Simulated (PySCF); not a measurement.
## Electronic structure of C₆H₁₁FSi in real space

```xyz
19

C     2.5766   -0.5709   -0.0355
C     1.4458    0.4358   -0.2193
C     0.2397    0.1631    0.6930
C    -0.4439   -1.1304    0.3450
C    -1.6763   -1.1126   -0.1344
C    -2.3556    0.2122   -0.3043
F    -3.6075    0.1952    0.3106
Si   -1.1504    1.4715    0.5148
H     2.2676   -1.5668   -0.3427
H     2.8868   -0.6104    1.0071
H     3.4371   -0.2841   -0.6364
H     1.8251    1.4366   -0.0003
H     1.1173    0.4266   -1.2611
H     0.6190    0.0913    1.7180
H     0.0965   -2.0550    0.4868
H    -2.2287   -2.0040   -0.3920
H    -2.5725    0.4035   -1.3630
H    -0.8062    2.5635   -0.3969
H    -1.6801    1.9442    1.7907
```

Geometry: GFN2-xTB.

Method: PBE0/pcSseg-1, SCF density, gas phase, non-relativistic in PySCF 2.14.0.

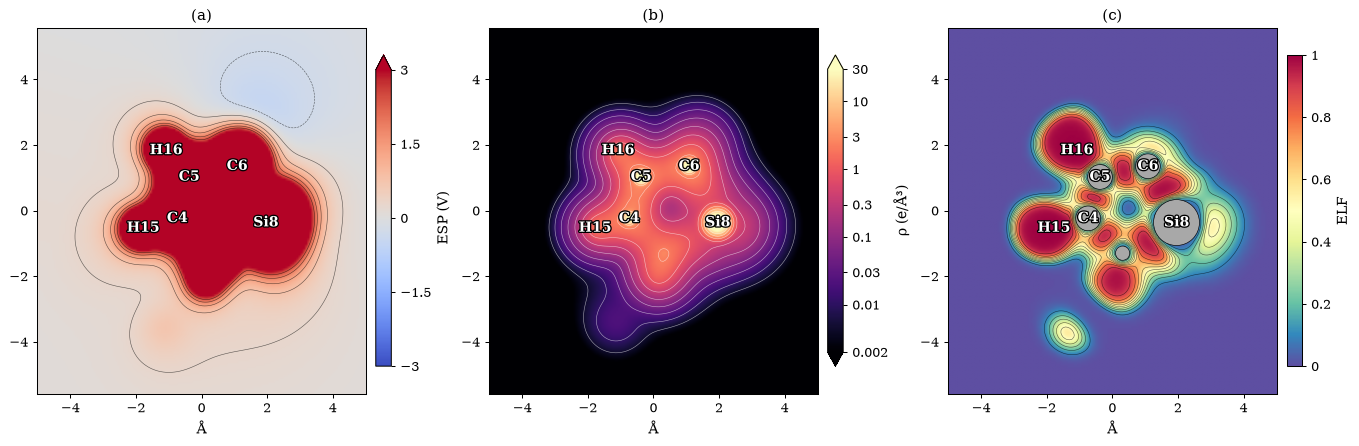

Figure 1. (a) electrostatic potential; (b) total electron density; (c) ELF on the plane of atoms C5, C6 and Si8. Grey discs cover the atomic cores in the ELF map.

**Describe what can be read from this map.**

- The section cuts through C, Si and H sites.
- C–C (1.32 Å): the density is about 2.3 e/Å³ at the midpoint; the ELF peaks at about 0.95 between the atoms: a short, multiple covalent bond.
- C–Si (1.93 Å): ρ is about 0.92 e/Å³ halfway; the ELF peaks at about 1 between the atoms: a covalent bond.
- C–H (1.08 Å): ρ at the midpoint is about 2 e/Å³; the ELF climbs to about 1 towards the hydrogen, as it does in any bond to H; a covalent bond by its length.
- C–C (1.50 Å): the density is about 1.8 e/Å³ at the midpoint; the ELF peaks at about 0.95 between the atoms, as expected for a covalent bond.
- In this plane, outside the dense part of the molecule, the potential is most negative (−0.5 V) near F7, which lies off the plane.

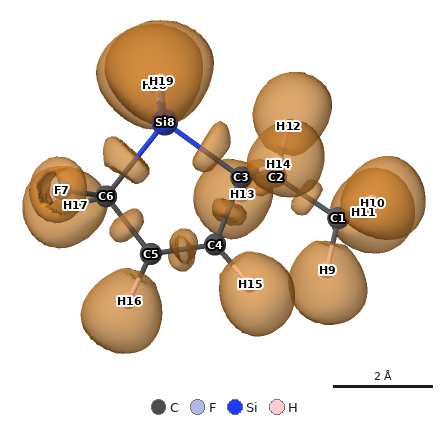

Figure 2. Isosurface of the electron localisation function at 0.85 (orange), seen at a tilt. Only the valence region is drawn (cores and ρ < 0.01 e/Å³ removed).

**Identify the bonds, lone pairs and shells in this picture.**

At this value the surface marks out five regions between bonded C–C atoms (shared pairs), two regions between bonded C–Si atoms (shared pairs), eleven regions around hydrogen nuclei and one region wrapped around F (its lone pairs, merged into a ring or cap).


 C–F (1.39 Å): the ELF peaks at about 0.85 between the atoms, as expected for a shared but strongly polarised pair.

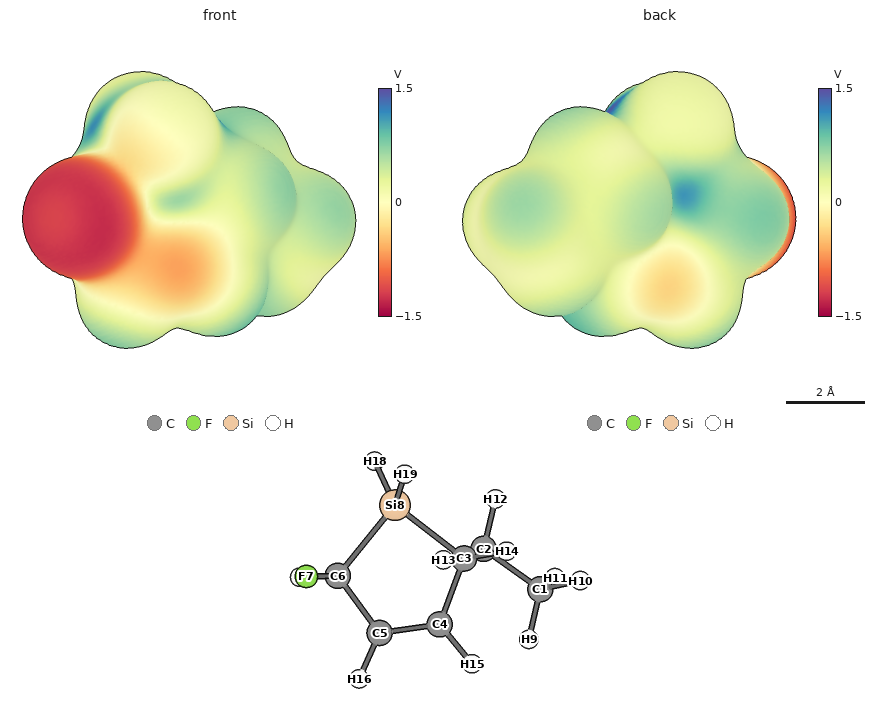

Figure 3. The molecular electrostatic potential painted on the density surface at 0.002 e/bohr³, seen from the front and from behind; red is negative and blue positive. The bare structure is drawn below in the same view.

**Which sites attract a positive test charge, and which a negative one?**

A positive charge is drawn to the negative regions and a negative charge to the positive ones. The most negative region (about −1.3 V, or −30 kcal/mol for a unit charge) lies over F7, the most positive (about +1.3 V, or +30 kcal/mol for a unit charge) over Si8.

**What dipole moment does the calculation give?**

Its dipole moment is 2.38 D.

Time and hardware: the PBE0/pcSseg-1 NMR shielding run behind this (19 atoms in its input) took 1.8 min of wall time on one thread of AMD EPYC, with a peak memory of 0.82 GiB. The host was shared with other jobs.
